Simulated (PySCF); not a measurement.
C8H13NSi (SMILES C[Si](C)(C)c1ccncc1)

The calculation's input:

```
{"job": {"xc": "PBE0", "basis": "pcSseg-1", "solvent": "chloroform", "kind": "nmr", "pop": true}, "charge": 0, "multiplicity": 1}
C     -1.354509     0.909449     1.847203
Si    -1.008301    -0.202131     0.335572
C     -2.272269     0.159821    -1.042633
C     -1.094487    -2.041873     0.833970
C      0.754101     0.165240    -0.284095
C      1.021683     0.628637    -1.569069
C      2.331180     0.873425    -1.949254
N      3.368633     0.691489    -1.150181
C      3.127135     0.251724     0.073703
C      1.855712    -0.022654     0.547664
H     -2.353759     0.738710     2.236342
H     -0.652191     0.714973     2.652185
H     -1.276062     1.962439     1.592616
H     -2.238345     1.199560    -1.353819
H     -2.095741    -0.455970    -1.919380
H     -3.282142    -0.044060    -0.700404
H     -0.389098    -2.271785     1.626831
H     -2.085756    -2.303262     1.191912
H     -0.865670    -2.692196    -0.005361
H      0.217042     0.797386    -2.267884
H      2.566804     1.233732    -2.943229
H      4.000210     0.114744     0.699948
H      1.721078    -0.380413     1.557442
```

Run with:

```sh
OMP_NUM_THREADS=1 python ens_run.py task.json out
```

Geometry: GFN2-xTB.

All numbers below come from PySCF 2.14.0, PBE0/pcSseg-1, SCF density, in a chloroform solvent model, non-relativistic.

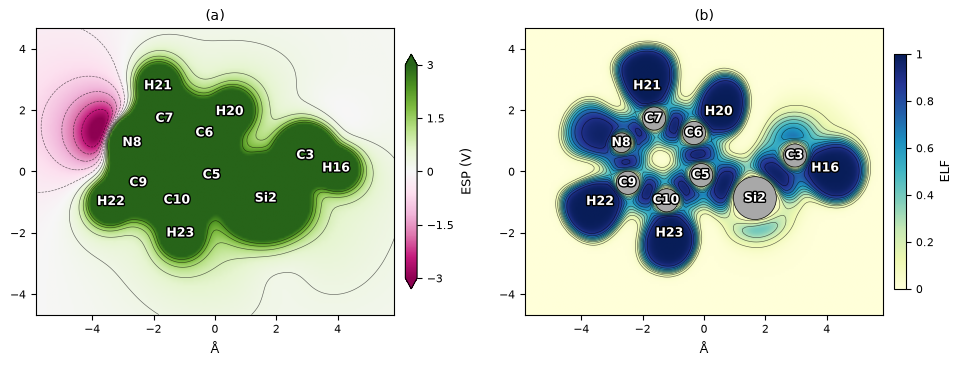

Figure 1. (a) molecular electrostatic potential; (b) electron localisation function on the plane of atoms N8, C9 and H22. Grey discs cover the atomic cores in the ELF map.

Describe what can be read from this map.

Answer. Atoms in the plane: Si, C, N and H.
C–N (1.32 Å): the ELF peaks at about 0.90 between the atoms (a covalent bond).
C–C (1.38 Å): the ELF peaks at about 0.95 between the atoms (localised, covalent bonding).
C–Si (1.90 Å): the ELF peaks at about 1 between the atoms, as expected for a shared electron pair.
C–H (1.08 Å): the ELF climbs to about 1 towards the hydrogen, as it does in any bond to H; a covalent bond by its length.
The ELF also peaks beside N8, away from the bonds: lone-pair regions.
In this plane, outside the dense part of the molecule, the potential is most negative (−3.3 V) near N8.

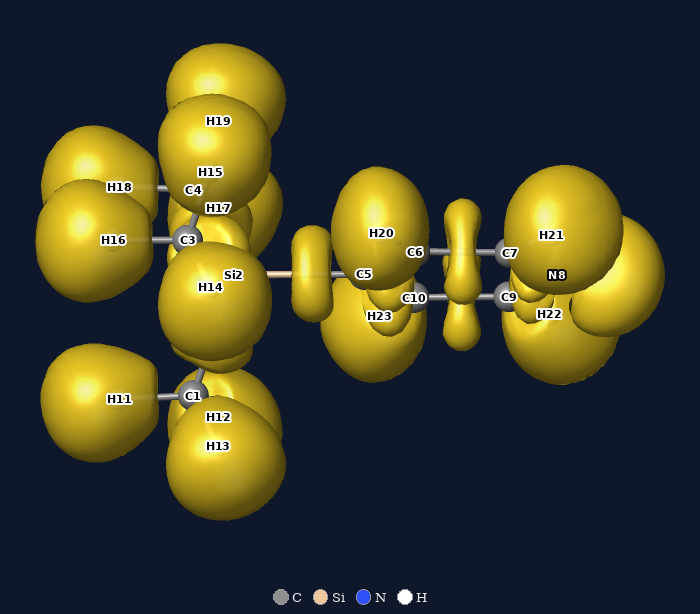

Figure 2. Isosurface of the ELF at 0.8 (yellow), seen from one side. Only the valence region is drawn (cores and ρ < 0.01 e/Å³ removed).

What do the ELF domains correspond to?

Answer. The ELF exceeds this value in four regions between bonded C–C atoms (shared pairs), two regions between bonded C–N atoms (shared pairs), four regions between bonded C–Si atoms (shared pairs), 13 regions around hydrogen nuclei and one lobe on N, pointing away from the bonds (lone pairs).

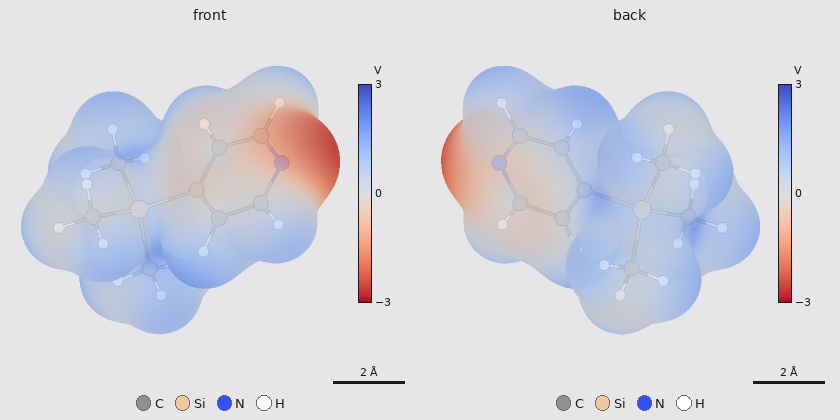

Figure 3. The molecular electrostatic potential painted on the density surface at 0.004 e/bohr³, seen from the front and from behind; red is negative and blue positive.

Which sites attract a positive test charge, and which a negative one?

Answer. A positive charge is drawn to the negative regions and a negative charge to the positive ones. The most negative region (about −2.5 V, or −58 kcal/mol for a unit charge) lies over N8, the most positive (about +1.6 V, or +37 kcal/mol for a unit charge) over Si2 and H23. N8 is a likely acceptor of a hydrogen bond.

Cost: the PBE0/pcSseg-1 NMR shielding run behind this (23 atoms in its input) took 52 s of wall time on one thread of Intel Xeon 6975P-C, with a peak memory of 1.3 GiB. The host was shared with other jobs.
